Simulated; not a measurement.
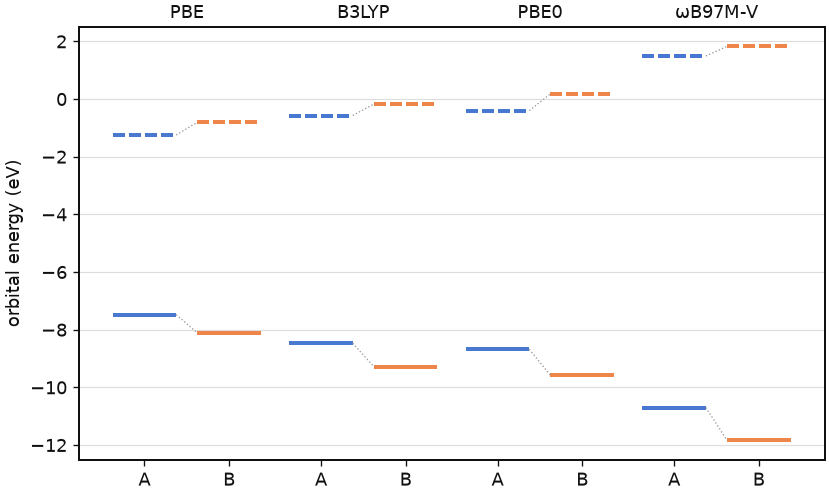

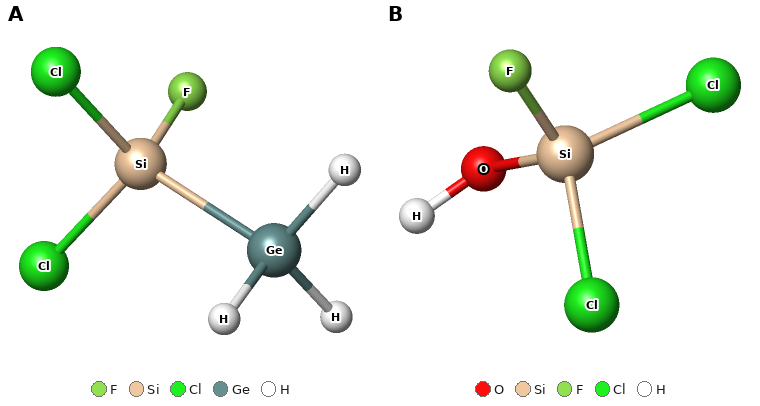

One change: A, GeSiH₃Cl₂F (SMILES F[Si](Cl)(Cl)[GeH3]), becomes B, SiHOCl₂F (SMILES O[Si](F)(Cl)Cl). GeH₃ on Si is replaced by OH. HOMO (solid) and LUMO (dashed) computed in def2-TZVPP at PBE0-D4/def2-TZVP geometries, both minima by their frequencies, gas phase. Empty levels above zero depend strongly on the basis.

What does the change do to HOMO and LUMO?

PBE: the HOMO falls by 0.64 eV, the LUMO rises by 0.44 eV, and the separation goes from 6.23 to 7.31 eV. B3LYP: the HOMO falls by 0.82 eV, the LUMO rises by 0.40 eV, and the separation goes from 7.90 to 9.11 eV. PBE0: the HOMO falls by 0.91 eV, the LUMO rises by 0.58 eV, and the separation goes from 8.28 to 9.77 eV. ωB97M-V: the HOMO falls by 1.13 eV, the LUMO rises by 0.33 eV, and the separation goes from 12.19 to 13.66 eV.

Do the functionals agree on the effect?

They agree on the direction for both levels; the HOMO shift lies between −1.13 and −0.64 eV and the LUMO shift between 0.33 and 0.58 eV, while the separations themselves differ by up to 6.4 eV between functionals.
